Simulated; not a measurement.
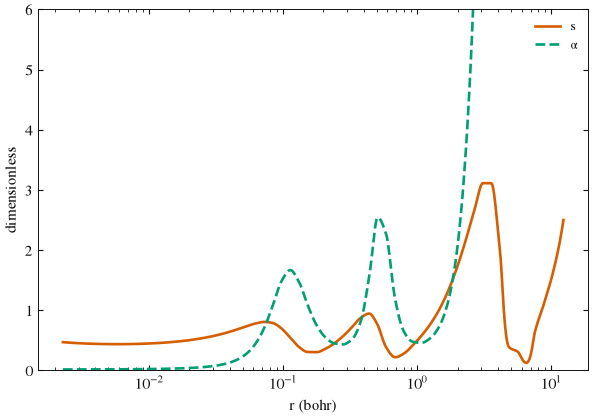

The Ti⁺ ion; electrons: [Ar] 3d2 4f1. Level of theory: scalar-relativistic Kohn-Sham, exchange-only PBE, spin-unpolarised, spherical densities, finite nucleus. Computed with the in-house radial solver.

The plot shows the reduced density gradient s and the kinetic indicator α = (τ − τW)/τunif, the ingredients of GGAs and meta-GGAs.

What does the plot show?

Answer. s starts near 0.47 at the inner end, has maxima between the shells at r = 0.073 bohr (0.81), 0.44 bohr (0.94) and 3.1 bohr (3.11), and grows in the tail, to 2.5 at 12 bohr. α peaks at r = 0.11 bohr (1.7), 0.51 bohr (2.5) and 4.1 bohr (36.6), where shells overlap, and is small where one s orbital dominates. In the tail α rises again, to 14.2 at the end, as it does where the highest occupied level has l > 0.

Cost: the run behind this needed 0.11 s of wall time on one thread of Arm Neoverse V2. The host was shared, so the time is rough.
